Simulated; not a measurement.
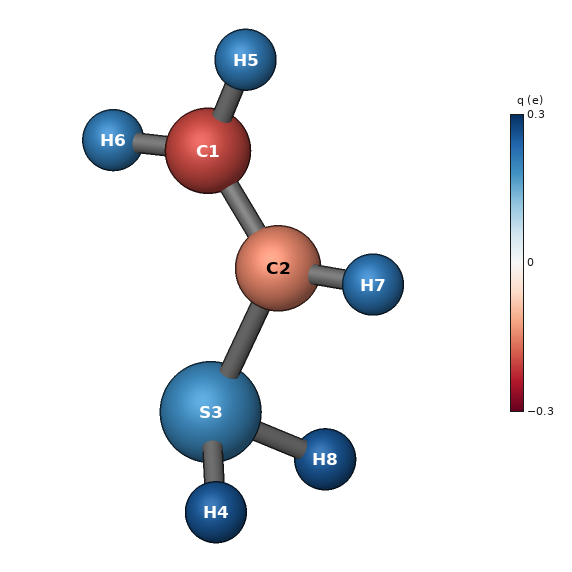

Atoms are coloured by their Mulliken charges. The species has charge +1 and is a spin singlet. The computed structure is the end point of a PBE0-D4/def2-TZVP optimisation. No frequency run is at hand to confirm it as a minimum. Method: RKS PBE0-D4/def2-TZVP.

Question: Which atom carries the highest charge (most positive or least negative)?

Answer: H4, H8 (0.26 e).

Question: And the lowest?

Answer: C1 (−0.20 e).

Give the Mulliken charges atom by atom.

```json
{"atom": "C1", "value (e)": "−0.20"}
{"atom": "C2", "value (e)": "−0.15"}
{"atom": "S3", "value (e)": "0.19"}
{"atom": "H4", "value (e)": "0.26"}
{"atom": "H5", "value (e)": "0.21"}
{"atom": "H6", "value (e)": "0.21"}
{"atom": "H7", "value (e)": "0.22"}
{"atom": "H8", "value (e)": "0.26"}
```

Mulliken values depend strongly on the basis set and can even reverse the polarity of a bond.

The PBE0-D4/def2-TZVP run behind this (8 atoms in its input) took 14 s of wall time on 2 threads of Arm Neoverse V2. Command: `dft run in.yaml --threads 2 --pin off --events-out ev --progress --plain --max-ram 4352MiB`. The host was shared, so the time is rough. The program was a development build.
